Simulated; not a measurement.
**TiSi (model cell, started as layered BN type): from the cell to its phonons**

How does TiSi (model cell, started as layered BN type) vibrate, and is this structure a minimum?

Main program and level: unnamed code; DFT PBEsol, scalar-relativistic, plane waves, PAW.

The structure was built from a prototype and need not be the compound's stable phase.

**1. The starting structure**

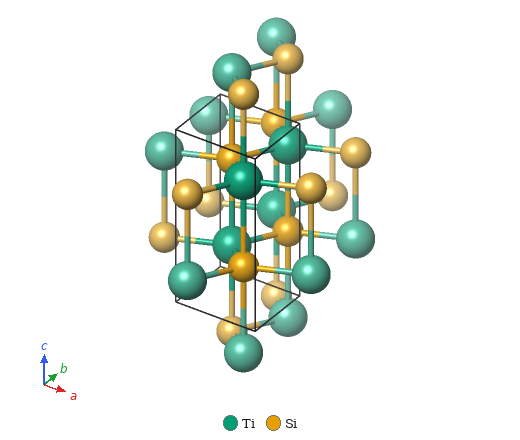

Start, viewed from a free direction; titanium teal, silicon orange. 1×2×1 cells are drawn. Some periodic images of atoms are drawn too.

**2. Relaxation**

The cell and atoms are relaxed, since residual forces and stress would shift the frequencies.

Input file input.yaml:

```yaml
crystal:
  lattice:
    - [4.07136, 0.0, 0.0]
    - [-2.03568, 3.5259, 0.0]
    - [0.0, 0.0, 5.8765]
  atoms:
    - { symbol: Ti, position: [0.333333, 0.666667, 0.25] }
    - { symbol: Ti, position: [0.666667, 0.333333, 0.75] }
    - { symbol: Si, position: [0.666667, 0.333333, 0.25] }
    - { symbol: Si, position: [0.333333, 0.666667, 0.75] }
kpoints:
  mp_grid: { grid: [12, 12, 8] }
hamiltonian:
  xc: pbesol
scf:
  occupations: { method: gaussian, width: 0.1 }
output:
  forces: true
  stress: true
  eigenvalues: true
relax:
  adjacent_minimum: "off"
  f_tol: 0.005
  max_steps: 80
  cell: { stress_tol: 0.05 }
```

Command:

```console
$ dft run input.yaml --threads 4 --pin off --max-ram 7168MiB --backend cpu --events-out ev --progress --plain --runs-dir out
```

Numbers of over 12 decimals in the logs are rounded to 6 here.

Log:

```text
Warning: the atoms were moved onto the symmetric positions of the space group found under crystal.symmetry.tolerance 1.0e-5 (fractional; no operation is sought that the atoms, as they stand in a round, miss by more than twice it, and no atom is moved by as much as it), and the run uses the moved positions. Before a round's move an operation carried an atom to 4.07e-6 Å from where it should land, the largest such dist [...]
Engine: dft, aarch64-unknown-linux-gnu
Pseudopotentials: kind: paw
Pseudopotential: Ti, paw, valence charge 12, recommended cutoff 420 eV (normal), Ti.paw
Pseudopotential: Si, paw, valence charge 4, recommended cutoff 420 eV (normal), Si.paw
Functional definition: PBEsol
  exchange = pbesol_x
  correlation = pbesol_c
Crystal: 4 atoms, lattice volume = 84.358 Å³
Basis set: ecut = 420 eV, 1651 PW (Γ), exchange–correlation on 60×60×80 points (8 copies of the dense FFT grid, shifted against one another)
Bands: 20, of which v1, the nominal top of the filled ones, is band 16 counted from 1 (15 counted from 0)
Symmetry: 24 space group operations
Space group: P63/mmc (ITA 194), of the structure as read, at distance tolerance 4.4e-5 Å
k-points: 95 of 1152
Non-local potential: Ti, projectors of the file, l = 0: 3, l = 1: 2, l = 2: 3, l = 3: 1
Non-local potential: Si, projectors of the file, l = 0: 2, l = 1: 2, l = 2: 2
PAW form: soft (Blöchl's): semilocal exchange-correlation on the pseudo side does not see the compensation charge
PAW frozen core: Ti, regenerated for the run's functional, and the local potential with it (the file was generated under x = pbe(κ = 0.804, μ = 0.219515), c = pbe(β = 0.066725))
PAW frozen core: Si, regenerated for the run's functional, and the local potential with it (the file was generated under x = pbe(κ = 0.804, μ = 0.219515), c = pbe(β = 0.066725))
PAW one-centre angular grid: Ti, 590 points (default); XC on 64 Gauss nodes
PAW one-centre angular grid: Si, 110 points (default); XC on 64 Gauss nodes
Initial density: superposition of atomic densities (neutral atoms: chi_scale 0, normalization atom), corrected by the library's trained network
Initial wavefunctions: pseudopotential atomic-orbital guess
Functional: x = pbesol(κ = 0.804, μ = 0.123457), c = pbesol(β = 0.046)
SCF iter   1: F=—  HF=-6188.944001 eV  |F-HF|=—  |Δ(HF+E_count)|=         —  Δρ=3.91e-3  dr2=1.44e-2  ethr=1.77e-3  ⟨swp⟩=5.2  Hψ=8907  notcnv=0
preconditioner: auto → Kerker (q_TF=auto, 2.321 Å⁻¹)  [metal: Δε(μ)=0.025 eV  Ē_g=3.927 eV  σ=0.100 eV  W_gap=0.14  n_scr=22 (ndim 8)  ℏωp=16.2 eV  f_vac=0.000  D(μ)=0.89/eV (n_scr^D=2)]
SCF iter   2: F=—  HF=-6188.941375 eV  |F-HF|=—  |Δ(HF+E_count)|=   2.63e-3  Δρ=2.00e-3  dr2=4.88e-3  ethr=4.51e-5  ⟨swp⟩=1.2  Hψ=2725  notcnv=0
SCF iter   3: F=—  HF=-6188.940442 eV  |F-HF|=—  |Δ(HF+E_count)|=   9.33e-4  Δρ=8.98e-4  dr2=8.69e-4  ethr=1.53e-5  ⟨swp⟩=2.1  Hψ=2597  notcnv=0
SCF iter   4: F=—  HF=-6188.940219 eV  |F-HF|=—  |Δ(HF+E_count)|=   2.23e-4  Δρ=1.76e-4  dr2=3.12e-5  ethr=2.71e-6  ⟨swp⟩=2.0  Hψ=2650  notcnv=0
SCF iter   5: F=—  HF=-6188.940220 eV  |F-HF|=—  |Δ(HF+E_count)|=   1.07e-6  Δρ=4.68e-5  dr2=2.97e-6  ethr=9.77e-8  ⟨swp⟩=2.3  Hψ=2582  notcnv=0
SCF iter   6: F=—  HF=-6188.940220 eV  |F-HF|=—  |Δ(HF+E_count)|=   1.33e-7  Δρ=1.35e-5  dr2=2.04e-7  ethr=9.27e-9  ⟨swp⟩=2.5  Hψ=2805  notcnv=0
SCF iter   7: F=-6188.940220 eV  HF=-6188.940220 eV  |F-HF|=4.28e-9  |Δ(HF+E_count)|=   6.94e-8  Δρ=2.76e-6  dr2=8.01e-9  ethr=3.13e-10  ⟨swp⟩=4.4  Hψ=6503  notcnv=0
SCF 1 converged in 7 iterations: F = -6188.940220 eV  dr2 = 8.01e-9
  greatest PAW one-centre occupation: 0.999 electrons in one spin orbital (limit 2), on the Ti atom at site 1 (counted from 0), in its partial waves of l = 0
relax step   1: F+E_penalty+E_count = -6188.94022041 eV  Δ(F+E_penalty+E_count) = +0.000e0 eV  max|allowed force component| = 1.116e-16 eV/Å  Δτ_max = 0.0000 Å  P = +2.214 GPa  Ω = 84.358 Å³  (7 SCF iters, dr2 threshold 1.00e-7 eV, accepted)
Crystal: 4 atoms, lattice volume = 83.354 Å³
Basis set: ecut = 420 eV, 1621 PW (Γ), exchange–correlation on 60×60×80 points (8 copies of the dense FFT grid, shifted against one another)
Initial density: handed on by an earlier stage of this run
Initial wavefunctions: those handed on with the density
iter 1 solved again at ethr=3.18e-4 eV; its pass at ethr=3.10e-3 eV (dr2=1.02e-1 eV) is discarded
SCF iter   1: F=—  HF=-6189.871846 eV  |F-HF|=—  |Δ(HF+E_count)|=         —  Δρ=1.02e-2  dr2=1.04e-1  ethr=3.18e-4  ⟨swp⟩=1.0  Hψ=11205  notcnv=0
preconditioner: auto → Kerker (q_TF=auto, 2.326 Å⁻¹)  [metal: Δε(μ)=0.010 eV  Ē_g=4.004 eV  σ=0.100 eV  W_gap=0.05  n_scr=22 (ndim 8)  ℏωp=16.3 eV  f_vac=0.000  D(μ)=0.73/eV (n_scr^D=2)]
SCF iter   2: F=—  HF=-6189.843414 eV  |F-HF|=—  |Δ(HF+E_count)|=   2.84e-2  Δρ=5.37e-3  dr2=3.56e-2  ethr=3.18e-4  ⟨swp⟩=1.1  Hψ=1906  notcnv=0
SCF iter   3: F=—  HF=-6189.830612 eV  |F-HF|=—  |Δ(HF+E_count)|=   1.28e-2  Δρ=1.02e-3  dr2=1.41e-3  ethr=1.11e-4  ⟨swp⟩=2.3  Hψ=2578  notcnv=0
SCF iter   4: F=—  HF=-6189.830299 eV  |F-HF|=—  |Δ(HF+E_count)|=   3.13e-4  Δρ=5.57e-4  dr2=3.93e-4  ethr=4.40e-6  ⟨swp⟩=2.0  Hψ=2616  notcnv=0
SCF iter   5: F=—  HF=-6189.830191 eV  |F-HF|=—  |Δ(HF+E_count)|=   1.08e-4  Δρ=2.02e-4  dr2=5.59e-5  ethr=1.23e-6  ⟨swp⟩=2.1  Hψ=2518  notcnv=0
SCF iter   6: F=—  HF=-6189.830187 eV  |F-HF|=—  |Δ(HF+E_count)|=   4.28e-6  Δρ=5.02e-5  dr2=3.31e-6  ethr=1.75e-7  ⟨swp⟩=2.2  Hψ=2613  notcnv=0
SCF iter   7: F=-6189.830187 eV  HF=-6189.830187 eV  |F-HF|=3.15e-8  |Δ(HF+E_count)|=   5.39e-7  Δρ=1.06e-5  dr2=1.41e-7  ethr=1.25e-9  ⟨swp⟩=3.4  Hψ=8212  notcnv=0
the search or the solves at the SCF's close seem to have found levels that the self-consistency loop had missed (the run counts 2). By its estimate they hold under 1e-12 electrons; where the run keeps them, the occupations were computed again with them
SCF 2 converged in 7 iterations: F = -6189.830187 eV  dr2 = 1.41e-7
relax step   2: F+E_penalty+E_count = -6189.83018731 eV  Δ(F+E_penalty+E_count) = -8.900e-1 eV  max|allowed force component| = 4.395e-17 eV/Å  Δτ_max = 0.0000 Å  P = -0.618 GPa  Ω = 83.354 Å³  energy of the carried Pulay correction = +6.320e-5 eV  (7 SCF iters, dr2 threshold 4.00e-7 eV, accepted)
Crystal: 4 atoms, lattice volume = 81.202 Å³
Basis set: ecut = 420 eV, 1571 PW (Γ), exchange–correlation on 60×60×80 points (8 copies of the dense FFT grid, shifted against one another)
iter 1 solved again at ethr=3.39e-4 eV; its pass at ethr=3.10e-3 eV (dr2=1.08e-1 eV) is discarded
[...]
SCF iter   6: F=—  HF=-6190.512058 eV  |F-HF|=—  |Δ(HF+E_count)|=   5.20e-7  Δρ=5.54e-5  dr2=3.96e-6  ethr=2.25e-7  ⟨swp⟩=2.1  Hψ=2571  notcnv=0
SCF iter   7: F=-6190.512059 eV  HF=-6190.512059 eV  |F-HF|=6.64e-8  |Δ(HF+E_count)|=   8.53e-7  Δρ=1.37e-5  dr2=2.13e-7  ethr=1.25e-9  ⟨swp⟩=4.2  Hψ=9412  notcnv=0
SCF 3 converged in 7 iterations: F = -6190.512059 eV  dr2 = 2.13e-7
relax step   3: F+E_penalty+E_count = -6190.51205928 eV  Δ(F+E_penalty+E_count) = -6.819e-1 eV  max|allowed force component| = 1.665e-16 eV/Å  Δτ_max = 0.0000 Å  P = -0.846 GPa  Ω = 81.202 Å³  energy of the carried Pulay correction = +2.542e-4 eV  (7 SCF iters, dr2 threshold 4.00e-7 eV, accepted)
[...]
relax step   4: F+E_penalty+E_count = -6190.98352209 eV  Δ(F+E_penalty+E_count) = -4.715e-1 eV  max|allowed force component| = 1.388e-16 eV/Å  Δτ_max = 0.0000 Å  P = -0.669 GPa  Ω = 80.346 Å³  energy of the carried Pulay correction = +3.039e-4 eV  (7 SCF iters, dr2 threshold 4.00e-7 eV, accepted)
[...]
relax step   5: F+E_penalty+E_count = -6191.02734477 eV  Δ(F+E_penalty+E_count) = -4.382e-2 eV  max|allowed force component| = 7.401e-17 eV/Å  Δτ_max = 0.0000 Å  P = +0.053 GPa  Ω = 80.151 Å³  energy of the carried Pulay correction = +3.078e-4 eV  (7 SCF iters, dr2 threshold 4.00e-7 eV, accepted)
[...]
relax step   6: F+E_penalty+E_count = -6191.02766819 eV  Δ(F+E_penalty+E_count) = -3.234e-4 eV  max|allowed force component| = 1.735e-17 eV/Å  Δτ_max = 0.0000 Å  P = +0.005 GPa  Ω = 80.144 Å³  energy of the carried Pulay correction = +3.100e-4 eV  (6 SCF iters, dr2 threshold 4.00e-7 eV, accepted)
[...]
relax step   7: F+E_penalty+E_count = -6191.02913436 eV  Δ(F+E_penalty+E_count) = -1.466e-3 eV  max|allowed force component| = 1.850e-17 eV/Å  Δτ_max = 0.0000 Å  P = +0.056 GPa  Ω = 80.144 Å³  stress off target by 7.65e-2 GPa  SCF on the basis re-selected at this cell (its energy is not comparable with the rows above)  (7 SCF iters)
[...]
relax step   8: F+E_penalty+E_count = -6191.02914138 eV  Δ(F+E_penalty+E_count) = -7.017e-6 eV  max|allowed force component| = 4.395e-17 eV/Å  Δτ_max = 0.0000 Å  P = +0.003 GPa  Ω = 80.195 Å³  energy of the carried Pulay correction = -5.437e-6 eV  (6 SCF iters, dr2 threshold 1.46e-8 eV, accepted)
iter 1 solved again at ethr=2.92e-8 eV; its pass at ethr=3.10e-3 eV (dr2=9.34e-6 eV) is discarded
SCF iter   1: F=—  HF=-6191.029167 eV  |F-HF|=—  |Δ(HF+E_count)|=         —  Δρ=7.35e-7  dr2=1.97e-10  ethr=2.92e-8  ⟨swp⟩=3.9  Hψ=14584  notcnv=0
eigensolver tolerance schedule: the retry pair's looser diagonalisation over-reported the residual by 47489.98 of it (diagonalisation noise at 0.81 of the residual, at the tolerance the schedule requests for it); recorded, not acted on — ethr = c·dr2/N_el stays at c = 1.0e-1
preconditioner: auto → Kerker (q_TF=auto, 2.341 Å⁻¹)  [metal: Δε(μ)=0.024 eV  Ē_g=4.211 eV  σ=0.100 eV  W_gap=0.14  n_scr=20 (ndim 8)  ℏωp=16.6 eV  f_vac=0.000  D(μ)=0.75/eV (n_scr^D=2)]
SCF iter   2: F=—  HF=-6191.029147 eV  |F-HF|=—  |Δ(HF+E_count)|=   2.00e-5  Δρ=3.30e-7  dr2=2.35e-11  ethr=1.00e-12  ⟨swp⟩=3.2  Hψ=4436  notcnv=0
iter 3 did not close the SCF: its close was put off for the readings that it lacked (scf_convergence_deferred on its scf_iter line)
SCF iter   3: F=-6191.029147 eV  HF=-6191.029147 eV  |F-HF|=1.55e-11  |Δ(HF+E_count)|=  2.91e-11  Δρ=1.95e-7  dr2=1.04e-11  ethr=1.00e-12  ⟨swp⟩=1.0  Hψ=1900  notcnv=0
iter 4 did not close the SCF: its close was put off for the readings that it lacked (scf_convergence_deferred on its scf_iter line)
SCF iter   4: F=-6191.029147 eV  HF=-6191.029147 eV  |F-HF|=1.82e-12  |Δ(HF+E_count)|=  1.55e-11  Δρ=4.60e-8  dr2=7.21e-13  ethr=1.00e-12  ⟨swp⟩=1.0  Hψ=1900  notcnv=0
iter 5 did not close the SCF: its close was put off for the readings that it lacked (scf_convergence_deferred on its scf_iter line)
SCF iter   5: F=-6191.029147 eV  HF=-6191.029147 eV  |F-HF|=1.82e-12  |Δ(HF+E_count)|=  1.82e-12  Δρ=2.16e-8  dr2=3.24e-13  ethr=1.00e-12  ⟨swp⟩=1.0  Hψ=1900  notcnv=0
iter 6 did not close the SCF: its close was put off for the readings that it lacked (scf_convergence_deferred on its scf_iter line)
SCF iter   6: F=-6191.029147 eV  HF=-6191.029147 eV  |F-HF|=0.00e0  |Δ(HF+E_count)|=    0.00e0  Δρ=1.29e-8  dr2=7.40e-14  ethr=1.00e-12  ⟨swp⟩=1.0  Hψ=1900  notcnv=0
SCF iter   7: F=-6191.029147 eV  HF=-6191.029147 eV  |F-HF|=0.00e0  |Δ(HF+E_count)|=    0.00e0  Δρ=5.06e-9  dr2=9.85e-15  ethr=1.00e-12  ⟨swp⟩=1.1  Hψ=4193  notcnv=0
SCF 9 converged in 7 iterations: F = -6191.029147 eV  dr2 = 9.85e-15
relax step   9: F+E_penalty+E_count = -6191.02914689 eV  Δ(F+E_penalty+E_count) = -5.510e-6 eV  max|allowed force component| = 2.776e-17 eV/Å  Δτ_max = 0.0000 Å  P = +0.004 GPa  Ω = 80.195 Å³  stress off target by 3.64e-3 GPa  SCF on the basis re-selected at this cell (its energy is not comparable with the rows above)  (7 SCF iters)
basis re-selected at this cell: Δ(F+E_penalty+E_count) = -5.510e-6 eV, ΔP = +0.000 GPa vs the last step (what re-selecting the basis moved, of the pressure what is left beyond the Pulay correction that the steps carried, after the strain that the cell walked since its last selection, with what the two solves' SCF thresholds leave and, on support functions, any second-order correction that the steps lacked; it is no m [...]
SCF converged after 7 iterations
Free energy (F): -6191.029147 eV
Harris-Foulkes:  -6191.029147 eV  (|F-HF|=0.00e0)
Internal energy: -6191.025404 eV  (E = F + TS)
E sigma→0 (E₀):  -6191.027275 eV
Entropy (-TS):   -0.003743 eV (-0.936 meV/atom)
Fermi energy:    7.899960 eV
--- Per-component energies (eV) ---
  E_band       = -412.078930
  E_kinetic    = 625.018948
  E_local      = -2402.281998  (includes V_loc(G=0)·N_el)
  E_nonlocal   = 73.486616
  E_hartree    = 987.270858
  E_xc         = -302.892675
  E_vxc        = -336.666642  (∫ρ·V_xc dr)
  E_paw        = -3043.130600  (= ΣΔE_a)
  E_vpaw       = -346.177803  (= ΣTr[D̂ρ^β])
  E_aug_tail   = 0.000231  (compensation charges beyond the density's cutoff)
  E_ewald      = -2128.838673
  E_core_change = 0.341890  (= ΣΔE_core)
  E_smearing   = -0.003743  (= −TS)
  E_closure    = -0.000000  (closes the sum)
  Σ components = -6191.029147   (vs F -6191.029147, Δ=0.00e0)
--- Forces (eV/Å), atoms counted from 1 ---
  atom   1  Ti     0.00000000    -0.00000000     0.00000000
  atom   2  Ti    -0.00000000     0.00000000    -0.00000000
  atom   3  Si     0.00000000    -0.00000000     0.00000000
  atom   4  Si    -0.00000000     0.00000000    -0.00000000
  max |Σ_I F_I| component: 4.63e-18 eV/Å
--- Stress (GPa, compression-positive) ---
        0.003636      -0.000000       0.000000
        0.000000       0.003636       0.000000
        0.000000       0.000000       0.003389
  P = ⅓ Tr σ = 0.0036 GPa (0.036 kbar)
--- Band table (eV; the first three rows and the last of 95) ---
  k-point 0: bands = [... 12 lower, 6.3172, 6.8004, 6.8004, 8.1145, 8.1145, 8.7270, 9.8734, 9.8734]
  k-point 1: bands = [... 12 lower, 6.2880, 6.6808, 6.6808, 8.3126, 8.3126, 8.4835, 9.9269, 9.9269]
  k-point 2: bands = [... 12 lower, 6.2245, 6.4622, 6.4622, 7.8380, 8.7527, 8.7527, 10.0108, 10.0108]
  k-point 94: bands = [... 12 lower, 5.8906, 5.8906, 7.3231, 7.3231, 8.3957, 8.3957, 9.8239, 9.8239]
--- Relaxed structure (7 steps of the walk, 7 accepted, 2 SCFs on fresh bases) ---
  F+E_penalty+E_count = -6191.02914689 eV   max|allowed force component| = 2.776e-17 eV/Å   (the final SCF, on the basis selected at the relaxed cell)
  cell:  # Å, volume = 80.1945 Å³
    - [4.345697, 0, 0]
    - [-2.172848, 3.763484, 0]
    - [0.0, 0, 4.903377]
  atoms:
    - { symbol: Ti, position: [0.333333, 0.666667, 0.25] }
    - { symbol: Ti, position: [0.666667, 0.333333, 0.750000] }
    - { symbol: Si, position: [0.666667, 0.333333, 0.25] }
    - { symbol: Si, position: [0.333333, 0.666667, 0.750000] }
```

Elapsed: 18 s, on 4 threads of Arm Neoverse V2, shared host; peak memory 0.5 GiB.

Relaxation path:

| step | energy less that of the first step (eV) | largest force component (eV/Å) | pressure (GPa) | volume (Å³) |
| --- | --- | --- | --- | --- |
| 1 | 0.0000 | 0.0000 | 2.21 | 84.36 |
| 2 | -0.8900 | 0.0000 | -0.62 | 83.35 |
| 3 | -1.5718 | 0.0000 | -0.85 | 81.20 |
| 4 | -2.0433 | 0.0000 | -0.67 | 80.35 |
| 5 | -2.0871 | 0.0000 | 0.05 | 80.15 |
| 6 | -2.0874 | 0.0000 | 0.00 | 80.14 |
| 7* | -2.0889 | 0.0000 | 0.06 | 80.14 |
| 8 | -2.0889 | 0.0000 | 0.00 | 80.19 |
| 9* | -2.0889 | 0.0000 | 0.00 | 80.19 |

Relaxation steps marked * repeat the geometry before them on a plane-wave basis chosen anew for their cell, so energy and pressure can jump there.

The run keeps the 24 symmetry operations that it works with, so distortions that break them were not tested.

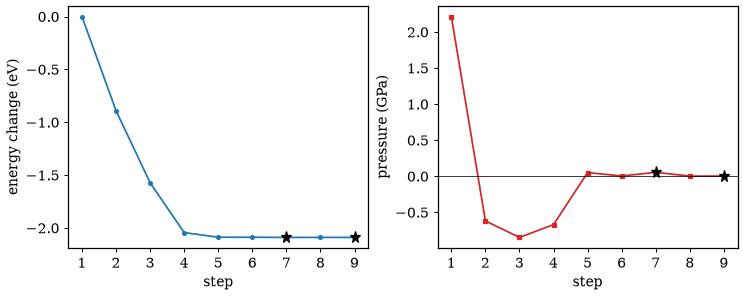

Energy and pressure along the relaxation. Stars mark steps on a basis chosen anew.

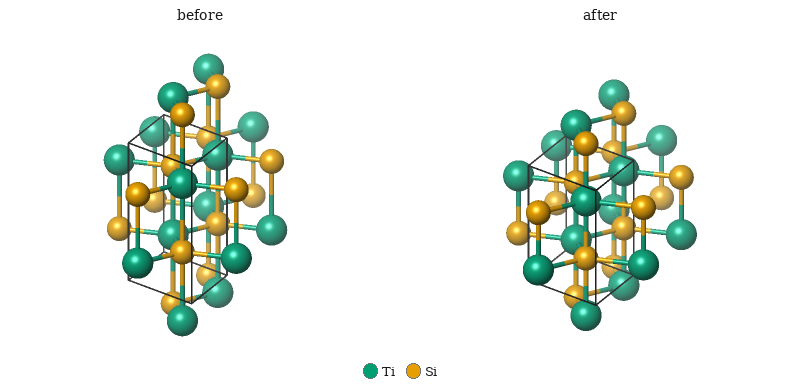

The structure before and after the relaxation, drawn at the same scale.

| cell as run | before | after | change |
| --- | --- | --- | --- |
| a (Å) | 4.071 | 4.346 | +6.7 % |
| b (Å) | 4.071 | 4.346 | +6.7 % |
| c (Å) | 5.877 | 4.903 | -16.6 % |
| volume (Å³/atom) | 21.09 | 20.05 | -4.9 % |

Final coordinates:

```xyz
4
Lattice="4.3457 0.0000 0.0000 -2.1728 3.7635 0.0000 0.0000 0.0000 4.9034" Properties=species:S:1:pos:R:3 pbc="T T T"
Ti    0.0000    2.5090    1.2258
Ti    2.1728    1.2545    3.6775
Si    2.1728    1.2545    1.2258
Si    0.0000    2.5090    3.6775
```

Numbers from this step:

* pressure: 0.003553 GPa
* volume per atom: 20.05 Å³
* gap on the k-mesh: 0 eV

In this step the volume went from 21.09 to 20.05 Å³/atom.

**3. Tight relaxation**

Phonons need a cell at rest on their own settings, so the relaxation is repeated with tight tolerances on forces and stress on the k mesh and occupations of the first response run.

Input file input.yaml:

```yaml
crystal:
  lattice:
    - [4.3456968558, 0.0, 0.0]
    - [-2.1728484279, 3.7634838742, 0.0]
    - [0.0, 0.0, 4.9033771216]
  atoms:
    - { symbol: Ti, position: [0.3333333333, 0.6666666667, 0.25] }
    - { symbol: Ti, position: [0.6666666667, 0.3333333333, 0.75] }
    - { symbol: Si, position: [0.6666666667, 0.3333333333, 0.25] }
    - { symbol: Si, position: [0.3333333333, 0.6666666667, 0.75] }
kpoints:
  mp_grid: { grid: [12, 12, 8] }
hamiltonian:
  xc: pbesol
scf:
  occupations: { method: methfessel_paxton, width: 0.2 }
output:
  forces: true
  stress: true
  eigenvalues: true
relax:
  adjacent_minimum: "off"
  f_tol: 0.001
  max_steps: 60
  cell: { stress_tol: 0.01 }
```

Log:

```text
[...]
Crystal: 4 atoms, lattice volume = 80.195 Å³
Basis set: ecut = 420 eV, 1547 PW (Γ), exchange–correlation on 60×60×72 points (8 copies of the dense FFT grid, shifted against one another)
Bands: 20, of which v1, the nominal top of the filled ones, is band 16 counted from 1 (15 counted from 0)
Symmetry: 24 space group operations
[...]
k-points: 95 of 1152
[...]
--- Relaxed structure (1 steps of the walk, 1 accepted, 1 SCFs on fresh bases) ---
[...]
cell:  # Å, volume = 80.1945 Å³
    - [4.345697, 0.0, 0.0]
    - [-2.172848, 3.763484, 0.0]
    - [0.0, 0.0, 4.9033771216]
  atoms:
    - { symbol: Ti, position: [0.333333, 0.666667, 0.250000] }
    - { symbol: Ti, position: [0.666667, 0.333333, 0.750000] }
    - { symbol: Si, position: [0.666667, 0.333333, 0.250000] }
    - { symbol: Si, position: [0.333333, 0.666667, 0.750000] }
[key lines of the parts left out:]
SCF converged after 6 iterations
Free energy (F): -6191.025952 eV
Fermi energy:    7.901992 eV
P = ⅓ Tr σ = -0.0075 GPa (-0.075 kbar)
```

Elapsed: 4.5 s, on 4 threads; peak memory 0.47 GiB; 17 s of CPU time.

Little changed from the start: no atom moved by 0.005 Å and no cell edge by 0.1 %.

Numbers from this step:

```
pressure : -0.007468 GPa
```

The forces vanish by symmetry and the pressure is -0.007 GPa, within the tolerances set. The cell now holds 20.05 Å³/atom.

(Part 1 of 2 ends here.)

[Logs are printed without paths, hosts, clocks, repeated set-up lines and the standing remarks that a program may print on its own settings, such as how far it seeks lower states.]

[Hosts, paths, dates, database ids (printed as entryN), source tags and the programs' standing remarks are cut or masked in the printed files.]
